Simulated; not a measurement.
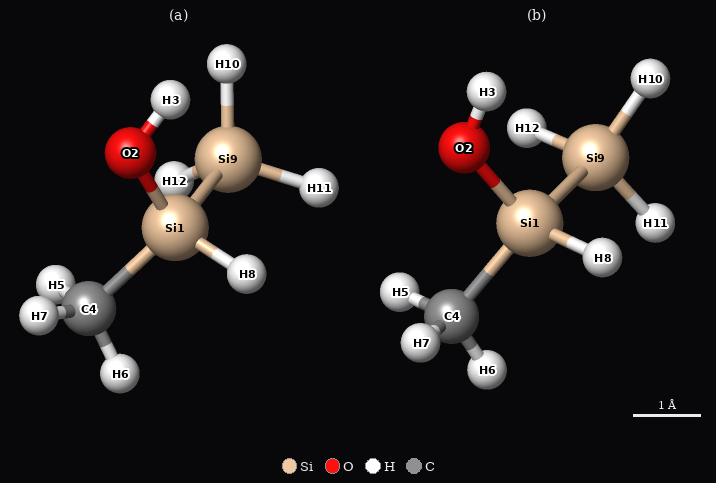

The structure of CH$_{8}$OSi$_{2}$ before (left) and after (right) a relaxation, at one scale.

A ball-and-stick model, seen from a free direction.

The run prepares the start of a later molecular dynamics calculation, from a guessed geometry.

The calculation used RKS B3LYP-D4/6-31G.

Input file:
```yaml
crystal:
  periodic: [false, false, false]
  atoms:
    - { symbol: Si, position_ang: [0.0, 0.0, 0.0] }
    - { symbol: O, position_ang: [0.0, 0.0, 1.68] }
    - { symbol: H, position_ang: [-0.9095, -0.2814, 2.0171] }
    - { symbol: C, position_ang: [1.7634, 0.0, -0.6227] }
    - { symbol: H, position_ang: [2.1111, -1.0463, -0.7509] }
    - { symbol: H, position_ang: [1.8119, 0.5276, -1.5981] }
    - { symbol: H, position_ang: [2.4154, 0.5187, 0.1108] }
    - { symbol: H, position_ang: [-0.6877, 1.1914, -0.4862] }
    - { symbol: Si, position_ang: [-1.0456, -1.8115, -0.7393] }
    - { symbol: H, position_ang: [-1.7029, -2.4846, 0.3772] }
    - { symbol: H, position_ang: [-2.0454, -1.4265, -1.7311] }
    - { symbol: H, position_ang: [-0.0777, -2.7173, -1.3511] }
basis:
  gaussian: { orbitals: "6-31G" }
hamiltonian:
  xc: b3lyp
  dispersion: d4
relax:
  f_tol: 0.02
  max_steps: 40
output:
  orbitals: {}
```

Run as
```bash
dft run input.yaml --threads 1 --pin off --max-ram 2048MiB --backend cpu --events-out ev --progress --plain --runs-dir out
```

**Summarise the run.**

The atom that moves furthest after the best rigid fit is H10 (1.02 Å). Largest moves by element: H 1.02 Å, O 0.41 Å, Si 0.18 Å, C 0.16 Å. Some distances before and after: Si1–Si9 2.218 → 2.374 Å, Si1–O2 1.680 → 1.744 Å, Si1–H8 1.459 → 1.514 Å, Si9–H12 1.460 → 1.504 Å. Bond angles that change, for instance: Si1–O2–H3 109.5° → 122.9°, O2–Si1–C4 109.4° → 104.7°, C4–Si1–Si9 109.5° → 112.1°. Among other motions, groups turn about Si1–Si9 by about 45°, Si1–C4 by about 30°. After 14 geometry steps the energy has fallen by 0.562 eV. Largest force component: 2.5 eV/Å at the start, 0.019 eV/Å at the end.

The B3LYP-D4/6-31G relaxation behind this (12 atoms in its input) needed 59 s of wall time on one thread of Arm Neoverse V1, with a peak memory of 0.14 GiB. The host was shared, and the program was a development build.
